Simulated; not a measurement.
# CH2O3···HF: what the fields show

The calculation's input:

```
crystal:
  periodic: [false, false, false]
  atoms:
    - {symbol: H, position_ang: [-0.174653, 0.089138, -1.433860]}
    - {symbol: O, position_ang: [0.173906, -0.712535, -0.989284]}
    - {symbol: C, position_ang: [0.207511, -0.469178, 0.296001]}
    - {symbol: O, position_ang: [0.669073, -1.510830, 0.961737]}
    - {symbol: O, position_ang: [-0.135641, 0.571729, 0.833614]}
    - {symbol: H, position_ang: [-0.616508, 1.537426, -0.323238]}
    - {symbol: F, position_ang: [-0.793700, 1.766116, -1.242153]}
    - {symbol: H, position_ang: [0.670011, -1.271765, 1.897183]}
basis:
  gaussian: {orbitals: def2-TZVPP}
hamiltonian: {xc: pbe0, dispersion: d4}
output: {orbitals: {seedname: orbitals}}
```

Command:

```sh
dft run in.yaml --threads 4 --pin off --events-out ev --progress --plain --max-ram 9574MiB
```

The reactant side of a reaction path; geometry: PBE0-D4/def2-TZVP.

Method: RKS PBE0-D4/def2-TZVPP.

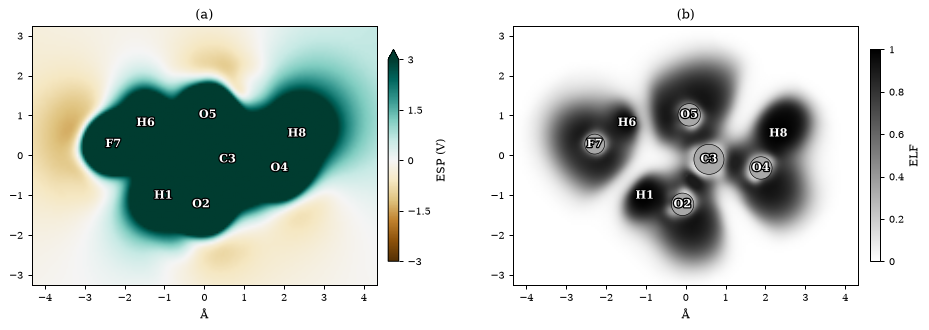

Figure 1. (a) molecular electrostatic potential; (b) electron localisation function on the molecular plane. Grey discs cover the atomic cores in the ELF map.

What do the fields say about this system?

Answer.
- The section cuts through H, O, C and F sites.
- O5···H6 (1.58 Å): the ELF dips to about 0.25 between them (a closed-shell contact with the geometry of a hydrogen bond).
- C–O (1.22 Å): the ELF peaks at about 0.85 between the atoms; a multiple bond.
- F–H (0.96 Å): the ELF climbs to about 0.95 towards the hydrogen, as it does in any bond to H: a covalent bond by its length.
- C–O (1.31 Å): the ELF peaks at about 0.90 between the atoms, as expected for a polar covalent bond.
- O–H (0.97 Å): the ELF climbs to about 1 towards the hydrogen; a covalent bond by its length.
- The ELF also peaks beside O2, O4, F7 and O5, away from the bonds: lone-pair regions.
- Outside the dense part of the complex the potential is most negative (−1.4 V) near F7.

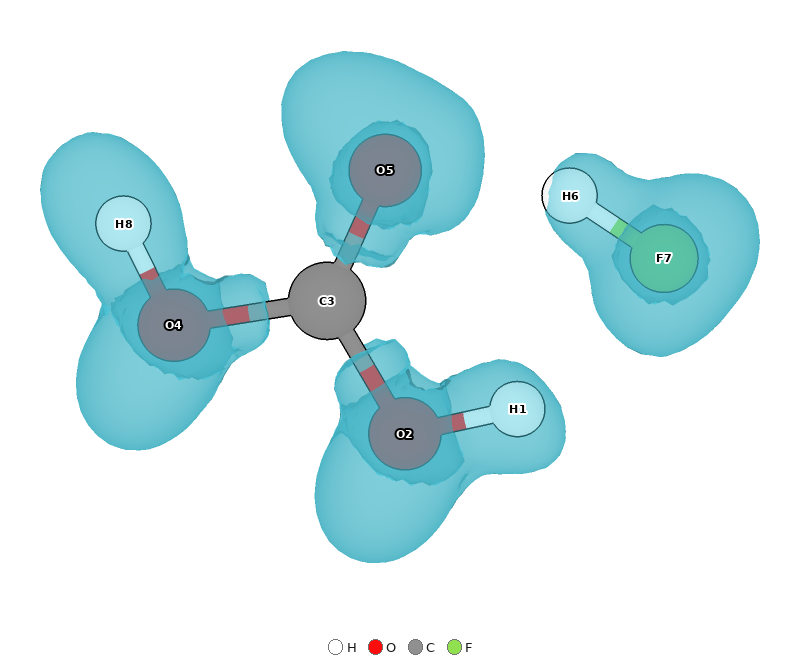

Figure 2. Isosurface of the electron localisation function at 0.75 (cyan), seen at a tilt. Only the valence region is drawn (cores and ρ < 0.01 e/Å³ removed).

Where are the electrons localised?

Answer. At this value the surface marks out one region on O in which the atom's valence shell and bonds are merged, one joined region spread over several atoms (F, H), in which their bonds and any lone pairs are merged and two joined regions spread over several atoms (H, O), in which their bonds and any lone pairs are merged.

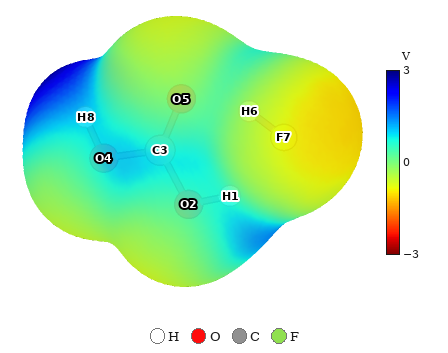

Figure 3. The electrostatic potential painted on the density surface at 0.001 e/bohr³, seen at a tilt; red is negative and blue positive.

Where is the surface potential most negative and most positive?

Answer. The most negative region (about −1.1 V, or −25 kcal/mol for a unit charge) lies over F7, the most positive (about +2.8 V, or +65 kcal/mol for a unit charge) over H8.

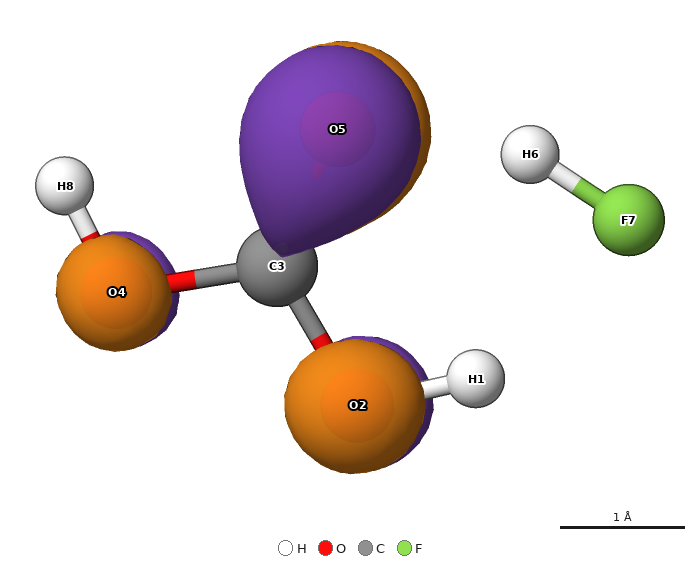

Figure 4. The HOMO−1 at ±0.2 Å⁻³ᐟ² (orange and purple are the two phases), seen across its widest extent.

Where does this orbital lie, and at what energy?

Answer. It lies mainly on O5 (about 55 %), O2 (about 20 %), O4 (about 10 %) and C3 (about 10 %); it changes sign across the molecular plane (π type); π-antibonding (a node) across O2–C3 and C3–O4. Its energy is −10.12 eV.

Timing: the PBE0-D4/def2-TZVPP run behind this (8 atoms in its input) took 1.2 s of wall time on 4 threads of Arm Neoverse V2. The host was shared, so the time is rough. The program was a development build.
